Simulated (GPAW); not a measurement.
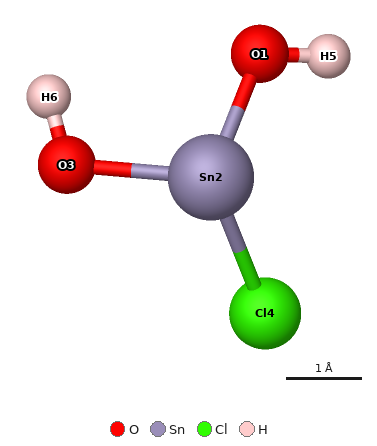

The input geometry (ball-and-stick view, seen at a tilt; atoms are numbered from 1 in the order of the input). Sticks mark near contacts.

## Property calculation, with input and output: SnH2ClO2

System: SnH2ClO2, multiplicity 2, SMILES [OH][Sn]([OH])[Cl].
Method: RPBE/plane waves, UKS, scalar-relativistic datasets (GPAW 26.7.0).

The geometry comes from this level: PBE0-D4/def2-TZVP.

The input (run.py):
```python
import numpy as np
from ase.io import read
from ase.units import Debye
from gpaw import GPAW, PW

# Set up the molecule
molecule = read("molecule.xyz")
molecule.center(vacuum=4.5)
molecule.set_initial_magnetic_moments([0.25, 0.25, 0.25, 0.25, 0.0, 0.0])

# Ground state
gpaw_calc = GPAW(mode={"name": "pw", "ecut": 450},
                 occupations={"name": "fermi-dirac", "width": 0.02, "fixmagmom": True},
                 maxiter=100,
                 symmetry="off",
                 xc="RPBE",
                 txt="-")
molecule.calc = gpaw_calc

energy = molecule.get_potential_energy()
print(f"Energy: {energy:.5f} eV")
forces = molecule.get_forces()
print("Forces (eV/Ang)")
for symbol, f in zip(molecule.symbols, forces):
    print(f'{symbol:2} {f[0]:9.4f} {f[1]:9.4f} {f[2]:9.4f}')
dipole = molecule.get_dipole_moment() / Debye
print(f"Dipole: {np.linalg.norm(dipole):.3f} D")
```

File molecule.xyz:
```
6

O     -0.447400     1.400500    -0.158300
Sn     0.371800    -0.318200    -0.659700
O      1.256500    -0.847900     1.007700
Cl    -1.328200    -1.877100    -1.106600
H     -1.182700     1.666400    -0.718500
H      1.372100    -0.087800     1.589200
```

Run as:
```bash
OMP_NUM_THREADS=1 python run.py
```

Output:
```
__  _  _
 | _ |_)|_||  |
 |__||  | ||/\| - 26.7.0

units:  Angstrom and eV
cores:  1
OpenMP: False

Versions:
  Python: 3.12.14
  ASE:    3.29.0
  Numpy:  2.5.5
  Scipy:  1.18.1
  Libxc:  7.0.0

        _gpaw.cpython-312-aarch64-linux-gnu.so

Input parameters:
  mode=PW(ecut=450),
  maxiter=100,
  occupations=Occupations(name='fermi-dirac', width=0.02, fixmagmom=True),
  symmetry=Symmetry(point_group=False, time_reversal=False),
  xc=XC(name='RPBE')

Diagonalizing LCAO Hamiltonian
Converting LCAO to pw mode
         .----------------------------.
        /|                            |
       / |                            |
      /  |                            |
     /   |                            |
    /    |                            |
   /     |                            |
  /      |                            |
 *       |                            |
 |       |             H              |
 |       |                            |
 |       |        HO  O               |
 |       |          Sn                |
 |       |                            |
 |       .-----Cl---------------------.
 |      /                            /
 |     /                            /
 |    /                            /
 |   /                            /
 |  /                            /
 | /                            /
 |/                            /
 *----------------------------*

Atoms  # Å, Bohr magnetons
|   | symbol |        x |        y |        z |    initial magnetic moments |
|---|--------|----------|----------|----------|-----------------------------|
| 0 |      O | 5.380800 | 7.777600 | 5.448300 | ( 0.0000,  0.0000,  0.2500) |
| 1 |     Sn | 6.200000 | 6.058900 | 4.946900 | ( 0.0000,  0.0000,  0.2500) |
| 2 |      O | 7.084700 | 5.529200 | 6.614300 | ( 0.0000,  0.0000,  0.2500) |
| 3 |     Cl | 4.500000 | 4.500000 | 4.500000 | ( 0.0000,  0.0000,  0.2500) |
| 4 |      H | 4.645500 | 8.043500 | 4.888100 | ( 0.0000,  0.0000,  0.0000) |
| 5 |      H | 7.200300 | 6.289300 | 7.195800 | ( 0.0000,  0.0000,  0.0000) |

Unit cell  # Å
| periodic |         x |         y |         z |   lengths |    angles |
|----------|-----------|-----------|-----------|-----------|-----------|
|       no | 11.700300 |  0.000000 |  0.000000 | 11.700300 | 90.000000 |
|       no |  0.000000 | 12.543500 |  0.000000 | 12.543500 | 90.000000 |
|       no |  0.000000 |  0.000000 | 11.695800 | 11.695800 | 90.000000 |

Number of symmetries: 1
Symmetry operations  # r_c * U_cc + t_c -> r_c
|   | kind |            matrix            |
|---|------|------------------------------|
| 0 |  E   |  1, 0, 0,  0, 1, 0,  0, 0, 1 |

BZ-sampling:
  Number of BZ points: 1
  Number of IBZ points: 1

  Monkhorst-Pack size: [1, 1, 1]
  Monkhorst-Pack shift: [0, 0, 0]

K-points  # in reciprocal-cell coordinates
|   |                                coordinates |     weight |
|---|--------------------------------------------|------------|
| 0 | (  0.00000000,   0.00000000,   0.00000000) | 1.00000000 |

Plane wave coefficients: 18598
Cutoff: 450.00000000000006 eV

Spin-components: 2 (collinear spins)
Bands:           23
Projectors:      27
Spin-degeneracy: 1
Datatype:        float64

  Storage: CPU
  Wave functions: 13_688_128 bytes (13_688_128 per core)
  Projectors: 10_117_312 bytes (10_117_312 per core)

Parallelization:
  kpt:    1
  domain: 1
  band:   1

Density:
  Valence electrons: 35.0
  Components: 2
  Grid points: [60 63 60]
  Charge: 0.0  # |e|

Potential:
  Grid points: [60 63 60]

species:
  O:
    name:    Oxygen
    Z:       8.0
    valence: 6
    core:    2
    charge:  0.0  # [|e|]
    file:    O.RPBE.gz
    compensation charges:
      type: gauss
      rc: 0.21  # [Å]
      lmax: 2
    cutoffs:
      filter: 1.17  # [Å]
      core: 0.83  # [Å]
    projectors
    | kind |    occ | energy [eV] | rcut [Å] |
    |------|--------|-------------|----------|
    |   2s |  2.000 |     -24.041 |    0.688 |
    |   2p |  4.000 |      -8.984 |    0.598 |
    |    s |        |       3.170 |    0.688 |
    |    p |        |      18.228 |    0.598 |
    |    d |        |       0.000 |    0.619 |

    Using partial waves for O as LCAO basis

  Sn:
    name:    Tin
    Z:       50.0
    valence: 14
    core:    36
    charge:  0.0  # [|e|]
    file:    Sn.RPBE.gz
    compensation charges:
      type: gauss
      rc: 0.38  # [Å]
      lmax: 2
    cutoffs:
      filter: 2.23  # [Å]
      core: 2.35  # [Å]
    projectors
    | kind |    occ | energy [eV] | rcut [Å] |
    |------|--------|-------------|----------|
    |   5s |  2.000 |     -10.465 |    1.201 |
    |   5p |  2.000 |      -3.644 |    1.270 |
    |   4d | 10.000 |     -25.852 |    1.185 |
    |    s |        |      16.747 |    1.201 |
    |    p |        |      23.567 |    1.270 |
    |    d |        |       1.359 |    1.185 |

    Using partial waves for Sn as LCAO basis

  Cl:
    name:    Chlorine
    Z:       17.0
    valence: 7
    core:    10
    charge:  0.0  # [|e|]
    file:    Cl.RPBE.gz
    compensation charges:
      type: gauss
      rc: 0.25  # [Å]
      lmax: 2
    cutoffs:
      filter: 1.40  # [Å]
      core: 1.49  # [Å]
    projectors
    | kind |    occ | energy [eV] | rcut [Å] |
    |------|--------|-------------|----------|
    |   3s |  2.000 |     -20.687 |    0.794 |
    |   3p |  5.000 |      -8.572 |    0.794 |
    |    s |        |       6.524 |    0.794 |
    |    p |        |      18.639 |    0.794 |
    |    d |        |       0.000 |    0.794 |

    Using partial waves for Cl as LCAO basis

  H:
    name:    Hydrogen
    Z:       1.0
    valence: 1
    core:    0
    charge:  0.0  # [|e|]
    file:    H.RPBE.gz
    compensation charges:
      type: gauss
      rc: 0.15  # [Å]
      lmax: 2
    cutoffs:
      filter: 0.85  # [Å]
      core: 0.53  # [Å]
    projectors
    | kind |    occ | energy [eV] | rcut [Å] |
    |------|--------|-------------|----------|
    |   1s |  1.000 |      -6.572 |    0.476 |
    |    s |        |      20.639 |    0.476 |
    |    p |        |       0.000 |    0.476 |

    Using partial waves for H as LCAO basis

Reference energy: -184689.827384  # eV

eigensolver:
  PPCG
  Converge bands: occupied
  niter=2

density mixing:
  MSR1-Mixer
  Pratt-step length: 0.05
  Maximum mixing coefficient: 0.75
  Old densities: 10
  SVD Regularization: 0.005
  Good broyden scale: 1.0
  Trust region scale: 1.0
  Backstep threshold: 4.0
  History deletion threshold: 6.0
  Fourier metric: weight=20.0, sigma=0.015

occupation numbers:
  Fixed magnetic moment: 1.000
  Fermi-Dirac:
    width: 0.0200  # eV

poisson solver:
  ecut: 3600.0000000000005  # eV

xc functional:
  name: RPBE with 2 nearest neighbor stencil

Initialization done in: 1.596 s

convergence criteria:
- Maximum [total energy] change in last 3 cyles: 0.0005 eV / valence electron
- Maximum integral of absolute [dens]ity change: 0.0001 electrons / valence electron
- Maximum integral of absolute [eigenst]ate change: 4e-08 eV^2 / valence electron
maximum number of iterations: 100

SCF iterations
|iter     |     time |      energy | eigst |  dens |  magmom |
|---------|----------|-------------|-------|-------|---------|
|iter:   1| 00:00:03 |  -28.487207 | +0.18 |       |  +0.9954|
|iter:   2| 00:00:05 |  -27.488076 | -1.06 | -0.80 |  +0.9957|
|iter:   3| 00:00:07 |  -24.918805 | -0.37 | -0.84 |  +0.9978|
|iter:   4| 00:00:10 |  -24.911908 | -1.97 | -1.29 |  +0.9987|
|iter:   5| 00:00:12 |  -24.923139c| -2.40 | -1.53 |  +0.9996|
|iter:   6| 00:00:14 |  -24.923835c| -3.02 | -2.00 |  +0.9999|
|iter:   7| 00:00:16 |  -24.924131c| -3.99 | -2.47 |  +1.0000|
|iter:   8| 00:00:19 |  -24.924498c| -4.56 | -2.68 |  +1.0000|
|iter:   9| 00:00:21 |  -24.924542c| -5.18 | -3.21 |  +1.0000|
|iter:  10| 00:00:23 |  -24.924547c| -6.13 | -3.73 |  +1.0000|
|iter:  11| 00:00:25 |  -24.924547c| -7.21 | -4.28c|  +1.0000|
|iter:  12| 00:00:27 |  -24.924548c| -7.62c| -4.77c|  +1.0000|

Converged in 12 steps
SCF loop duration: 25.415 s (2.118 s/step)
Energy contributions relative to reference atoms: (reference = -184689.827384)

Energy contributions:
  Kinetic:          32.199824
  Coulomb:         -30.998451
  Zero:             -0.193898
  External:          0.000000
  Xc:              -25.932023
  Entropy:          -0.000000
  Spinorbit:         0.000000
  ----------------------------
  Free energy:     -24.924548
  Extrapolated:    -24.924548

dipole moment: (0.150865, 0.394028, -0.225732)  # |e|*Ang

Total magnetic moment: (0.000000, 0.000000, 1.000000)

Local magnetic moments
|        x |        y |         z |
|----------|----------|-----------|
| 0.000000 | 0.000000 |  0.091377 |  # O    0
| 0.000000 | 0.000000 |  0.218369 |  # Sn   1
| 0.000000 | 0.000000 |  0.091321 |  # O    2
| 0.000000 | 0.000000 |  0.079166 |  # Cl   3
| 0.000000 | 0.000000 | -0.000711 |  # H    4
| 0.000000 | 0.000000 |  0.000308 |  # H    5

Fermi levels: -3.168, -6.208
Eigenvalues  # (at kpt = [0.000, 0.000, 0.000])
| band index |      eig [eV] | occ [0-1] |      eig [eV] | occ [0-1] |
|------------|---------------|-----------|---------------|-----------|
|          0 |       -26.872 |     1.000 |       -26.767 |     1.000 |
|        ... |               |           |               |           |
|         10 |       -10.199 |     1.000 |        -9.965 |     1.000 |
|         11 |        -8.584 |     1.000 |        -8.274 |     1.000 |
|         12 |        -8.308 |     1.000 |        -8.031 |     1.000 |
|         13 |        -8.018 |     1.000 |        -7.820 |     1.000 |
|         14 |        -7.459 |     1.000 |        -7.328 |     1.000 |
|         15 |        -7.296 |     1.000 |        -7.204 |     1.000 |
|         16 |        -7.148 |     1.000 |        -7.033 |     1.000 |
|         17 |        -5.600 |     1.000 |        -4.670 |     0.000 |
|         18 |        -0.909 |     0.000 |        -0.706 |     0.000 |
|         19 |        -0.785 |     0.000 |        -0.502 |     0.000 |
|         20 |        -0.626 |     0.000 |        -0.271 |     0.000 |
|         21 |        -0.135 |     0.000 |         0.074 |     0.000 |
|         22 |         0.566 |     0.000 |         0.732 |     0.000 |

Gap: 3.760 eV
Transition (v -> c):
  (s=1, k=0, n=17, [0.00, 0.00, 0.00]) -> (s=0, k=0, n=18, [0.00, 0.00, 0.00])
No difference between direct/indirect transitions
vacuum-level: 0.412  # V
Energy: -24.92455 eV

Forces  # eV/Ang
|        x |        y |        z |
|----------|----------|----------|
|  0.32952 |  0.50992 |  0.76750 |  # O    0
|  0.36615 | -0.08663 | -0.88854 |  # Sn   1
|  0.26067 | -0.86835 |  0.27913 |  # O    2
| -0.43224 | -0.42721 | -0.12031 |  # Cl   3
| -0.66579 |  0.24909 | -0.52547 |  # H    4
|  0.12641 |  0.68513 |  0.51862 |  # H    5

Force computation time: 0.672  # s
Forces (eV/Ang)
O     0.3295    0.5099    0.7675
Sn    0.3662   -0.0866   -0.8885
O     0.2607   -0.8684    0.2791
Cl   -0.4322   -0.4272   -0.1203
H    -0.6658    0.2491   -0.5255
H     0.1264    0.6851    0.5186
Dipole: 2.298 D
```

Results in brief:

| quantity | value |
| --- | --- |
| outcome | converged |
| energy relative to the program's reference atoms | −24.9245 eV |
| largest force | 0.979 eV/Å |
| dipole moment | 2.30 D |
| hardware | 1 thread of Arm Neoverse V2, 24 GiB of memory available, shared host |
| wall time | 28 s |
| peak memory | 0.78 GiB |
